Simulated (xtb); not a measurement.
# C3H4FO− (SMILES C/C=C(\[O-])F) at GFN1-xTB

What is the vertical ionisation energy of C3H4FO− at GFN1-xTB? 

The results are computed with xtb 6.7.1.

2 further runs of the same task are left out: 2 set aside as unsound or not needed.

## Step 1: The molecule

The species is C3H4FO− (9 atoms), meant as a singlet with charge -1. SMILES: `C/C=C(\[O-])F`. The coordinates come from a GFN2-xTB relaxation.

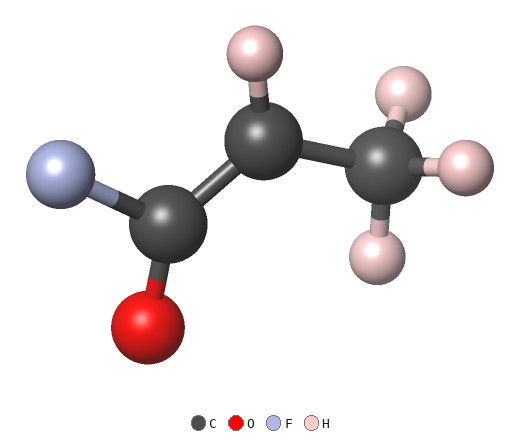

The structure, seen from a chosen angle (carbon dark grey, oxygen red, fluorine light blue, hydrogen pink).

## Step 2: Energy and gradient at GFN1-xTB

Input file in.coord:

```
$coord angs
    -0.7196100    -0.9466400     0.0137100  C
    -0.1003800     0.3731500     0.3612700  C
     0.9611300     0.8514700    -0.3111100  C
     1.6638000     0.4815700    -1.2421300  O
     1.3611900     2.1853400     0.2533600  F
    -1.7716800    -0.8461000    -0.2875700  H
    -0.1696700    -1.3871900    -0.8156600  H
    -0.6937000    -1.6522500     0.8556100  H
    -0.5310800     0.9406400     1.1725100  H
$end
```

Run with:

```console
$ xtb in.coord --grad --chrg -1 -u 0 --gfn1 > run.log
```

Standard output:

```text
* xtb version 6.7.1
[...]
[WARNING] Please study the warnings concerning your input carefully
-1- prog_main_parseArguments: The use of '--gfn1' is discouraged, please use '--gfn 1' next time
########################################################################
[...]
          :  # basis functions                  28          :
[...]
          :  # electrons                        30          :
[...]
          :  Hamiltonian                  GFN1-xTB          :
[...]
          :  net charge                         -1          :
          :  unpaired electrons                  0          :
[...]
   *** convergence criteria satisfied after 10 iterations ***
[...]
         ::                     SUMMARY                     ::
         :::::::::::::::::::::::::::::::::::::::::::::::::::::
         :: total energy             -18.574056191475 Eh    ::
         :: gradient norm              0.026822086948 Eh/a0 ::
         :: HOMO-LUMO gap              5.404803465430 eV    ::
         ::.................................................::
         :: SCC energy               -18.733150028787 Eh    ::
         :: -> electrostatic           0.202089610449 Eh    ::
         :: repulsion energy           0.161366991967 Eh    ::
         :: dispersion energy         -0.002273154655 Eh    ::
         :: halogen bond corr.         0.000000000000 Eh    ::
         :: add. restraining           0.000000000000 Eh    ::
         :: total charge              -1.000000000000 e     ::
         :::::::::::::::::::::::::::::::::::::::::::::::::::::
[...]
        15        2.0000           -0.1653188              -4.4986 (HOMO)
        16                          0.0333041               0.9062 (LUMO)
[...]
     #   Z sym  total        # sym  WBO       # sym  WBO       # sym  WBO
 ---------------------------------------------------------------------------
     1   6 C    3.993 --     2 C    1.014     7 H    0.986     8 H    0.983
                             6 H    0.983
     2   6 C    3.813 --     3 C    1.579     1 C    1.014     9 H    0.976
                             4 O    0.194
     3   6 C    3.858 --     2 C    1.579     4 O    1.539     5 F    0.704
     4   8 O    1.865 --     3 C    1.539     2 C    0.194
     5   9 F    0.864 --     3 C    0.704
     6   1 H    1.019 --     1 C    0.983
     7   1 H    1.015 --     1 C    0.986
     8   1 H    1.019 --     1 C    0.983
     9   1 H    1.009 --     2 C    0.976
 ---------------------------------------------------------------------------
[...]
          | TOTAL ENERGY              -18.574056191475 Eh   |
          | GRADIENT NORM               0.026822086948 Eh/α |
          | HOMO-LUMO GAP               5.404803465430 eV   |
           -------------------------------------------------
[...]
```

Standard error:

```text
normal termination of xtb
```

Run time: 0.07 s. Hardware: 1 thread of AMD EPYC, shared host.

## Step 3: Doublet neutral C3H4FO at the same level

Input file geom.xyz:

```xyz
9

C     -0.71961    -0.94664     0.01371
C     -0.10038     0.37315     0.36127
C      0.96113     0.85147    -0.31111
O      1.66380     0.48157    -1.24213
F      1.36119     2.18534     0.25336
H     -1.77168    -0.84610    -0.28757
H     -0.16967    -1.38719    -0.81566
H     -0.69370    -1.65225     0.85561
H     -0.53108     0.94064     1.17251
```

Run with:

```console
$ xtb geom.xyz --grad --gfn1 --uhf 1 > xtb.out
```

Standard output, cut to the lines that bear on the results:

```text
* xtb version 6.7.1
[...]
[WARNING] Please study the warnings concerning your input carefully
-1- prog_main_parseArguments: The use of '--gfn1' is discouraged, please use '--gfn 1' next time
########################################################################
[...]
          :  # basis functions                  28          :
[...]
          :  # electrons                        29          :
[...]
          :  Hamiltonian                  GFN1-xTB          :
[...]
          :  net charge                          0          :
          :  unpaired electrons                  1          :
[...]
   *** convergence criteria satisfied after 10 iterations ***
[...]
         ::                     SUMMARY                     ::
         :::::::::::::::::::::::::::::::::::::::::::::::::::::
         :: total energy             -18.268455973827 Eh    ::
         :: gradient norm              0.147908020702 Eh/a0 ::
         :: HOMO-LUMO gap              5.442430976294 eV    ::
         ::.................................................::
         :: SCC energy               -18.427549811139 Eh    ::
         :: -> electrostatic           0.076570989307 Eh    ::
         :: repulsion energy           0.161366991967 Eh    ::
         :: dispersion energy         -0.002273154655 Eh    ::
         :: halogen bond corr.         0.000000000000 Eh    ::
         :: add. restraining           0.000000000000 Eh    ::
         :: total charge               0.000000000000 e     ::
         :::::::::::::::::::::::::::::::::::::::::::::::::::::
[...]
        15        1.0000           -0.4450139             -12.1094 (HOMO)
        16                         -0.2450083              -6.6670 (LUMO)
[...]
          | TOTAL ENERGY              -18.268455973827 Eh   |
          | GRADIENT NORM               0.147908020702 Eh/α |
          | HOMO-LUMO GAP               5.442430976294 eV   |
           -------------------------------------------------
[...]
```

Standard error:

```text
normal termination of xtb
```

It took 0.079 s on 1 thread of AMD EPYC, shared host.

## Step 4: Outcome

Level: GFN1-xTB.

| quantity | value |
| --- | --- |
| singlet C3H4FO−: total energy | -18.57406 Eh |
| singlet C3H4FO−: HOMO energy | -4.50 eV |
| singlet C3H4FO−: LUMO energy | 0.91 eV |
| singlet C3H4FO−: HOMO–LUMO gap | 5.40 eV |
| singlet C3H4FO−: dispersion energy | -5.97 kJ/mol |
| singlet C3H4FO−: largest force on an atom | 0.976 eV/Å |
| doublet neutral C3H4FO: total energy | -18.26846 Eh |
| doublet neutral C3H4FO: dipole moment | 5.80 D |
| doublet neutral C3H4FO: HOMO energy (partly filled) | -12.11 eV |
| doublet neutral C3H4FO: LUMO energy | -6.67 eV |
| doublet neutral C3H4FO: dispersion energy | -5.97 kJ/mol |
| doublet neutral C3H4FO: largest force on an atom | 5.847 eV/Å |
| vertical detachment energy (to the doublet neutral) | 8.316 eV |

What this shows: Removing an electron at fixed nuclei costs 8.32 eV (802 kJ/mol). The largest force (singlet C3H4FO−) is 0.98 eV/Å: the shape isn't a stationary point for this species at this level. No empirical shift is applied, and without it xTB methods put this difference several eV too high. Mulliken charges (singlet C3H4FO−) run from -0.65 on O4 to +0.49 on C3. Mulliken charges (doublet neutral C3H4FO) run from -0.45 on O4 to +0.53 on C3.
